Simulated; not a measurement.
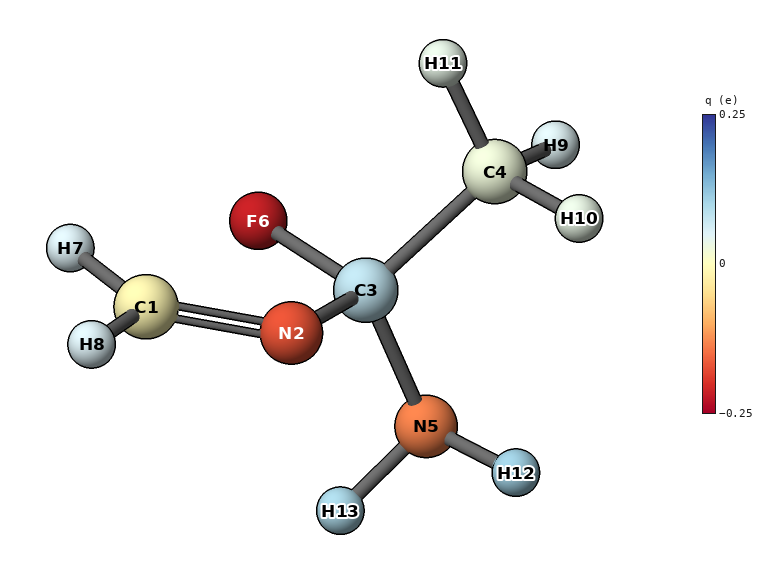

Atoms are coloured by their Mulliken charges. The geometry was computed by an optimisation with PBE-D4/def2-SVP. No frequency run is at hand to confirm it as a minimum. Properties computed with RKS PBE-D4/def2-SVP.

> Which atom carries the highest charge (most positive or least negative)?

H12 (0.11 e).

> And the lowest?

F6 (−0.21 e).

Give the Mulliken charges atom by atom.

```tsv
atom	value (e)
C1	−0.01
N2	−0.17
C3	0.08
C4	0.02
N5	−0.13
F6	−0.21
H7	0.05
H8	0.05
H9	0.05
H10	0.03
H11	0.04
H12	0.11
H13	0.10
```

Mulliken values depend strongly on the basis set and can even reverse the polarity of a bond.

Timing: the run behind this (13 atoms in its input) took 24 s of wall time on 4 threads of Arm Neoverse V1. The host was shared with other jobs. The program was a development build.
